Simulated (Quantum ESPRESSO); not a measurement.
# W: bcc against fcc under pressure

Which form of W has the lower enthalpy, and does pressure change the order? Both are relaxed at the same set pressures.

Calculated with Quantum ESPRESSO 7.5, PBEsol, GBRV 1.5 ultrasoft potentials, cutoff 680 eV, Fermi–Dirac smearing 0.05 eV, k-mesh 19×19×19, no spin polarisation, no spin-orbit coupling.

The fcc cell takes smearing 0.05 eV and a 19×19×19 mesh.

Near zero pressure the bcc cell (Im-3m, 1 atoms) is a = 2.7302 Å, b = 2.7302 Å, c = 2.7302 Å, α = 109.47°, β = 109.47°, γ = 109.47°; the fcc cell (Fm-3m, 1 atoms) is a = 2.8254 Å, b = 2.8254 Å, c = 2.8254 Å, α = 60.00°, β = 60.00°, γ = 60.00°.

| P (GPa) | V, bcc (Å³) | V, fcc (Å³) | ΔE (meV) | ΔH = ΔE + PΔV (meV) |
| --- | --- | --- | --- | --- |
| −4 | 15.860 | 16.158 | 493.7 | 486.3 |
| 5 | 15.440 | 15.703 | 493.9 | 502.2 |
| 10 | 15.230 | 15.477 | 494.7 | 510.1 |
| 20 | 14.847 | 15.064 | 497.6 | 524.6 |

Values are for a formula unit, differences are fcc less bcc, and 1 GPa Å³ = 6.2415 meV. **Question.** Give ΔH at 0 GPa, a row left out above, and the pressure at which the two forms cross, if they do.

Least squares with ΔH = h0 + h1 P + h2 P² gives h0 = 493.6 meV, h1 = 1.77 meV/GPa and h2 = −0.011 meV/GPa². Since dH/dP = V, the slope should equal ΔV: 0.282 Å³ × 6.2415 = 1.76 meV/GPa at 0 GPa. At 0 GPa the fit gives 493.6 meV. The run itself gives 493.6 meV, so the estimate misses by 0.0 meV, a rounding's worth.

ΔH keeps its sign from -4 to 20 GPa, so the bcc form stays lower over the range; the fcc form is less dense and loses further with pressure. This compares two forms alone, at zero temperature, without vibrations or barriers; other forms may lie lower.

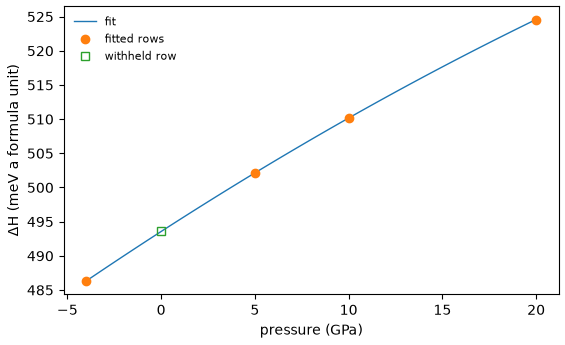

The fitted law, the rows behind it and the withheld row.

Wall times in the study that this comes from, which may hold more runs than are used here (Quantum ESPRESSO's pw.x, cell relaxation, PBEsol, W, 1 atom, k-mesh 19×19×19, cutoff 680.3 eV), on shared hosts:

| hardware | runs | wall time |
| --- | --- | --- |
| 4 MPI ranks of Arm Neoverse N1 | 6 | 27 to 56 s each |
| 4 MPI ranks of AMD EPYC 7B13 (Zen 3) | 6 | 11 to 26 s each |
